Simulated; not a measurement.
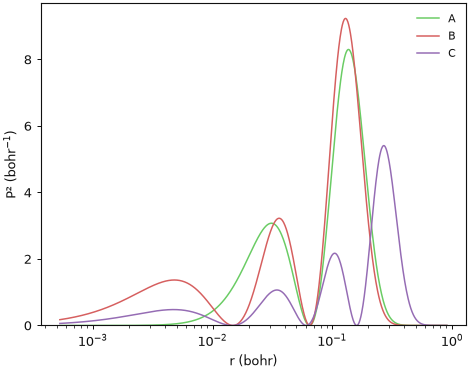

System: the americium ion Am⁶⁶⁺, configuration [Ar] 3d10 4s1. Method: Dirac Kohn-Sham, LDA (Slater exchange, Perdew-Wang correlation), spin-unpolarised, spherical densities, finite nucleus; computed with the in-house radial solver.

The plot shows the radial probability densities P² (large components) of 4s, 3s and 3p3/2.

### Which curve belongs to which orbital?

A is 3p3/2; B is 3s; C is 4s. 3s: outer maximum at 0.129 bohr, ⟨r⟩ = 0.138 bohr, 2 nodes, eigenvalue −10.03 keV; 3p3/2: outer maximum at 0.137 bohr, ⟨r⟩ = 0.146 bohr, 1 node, eigenvalue −8595 eV; 4s: outer maximum at 0.270 bohr, ⟨r⟩ = 0.270 bohr, 3 nodes, eigenvalue −5025 eV.

Time and hardware: the run behind this took 0.11 s (wall time) on one thread (processor not recorded).
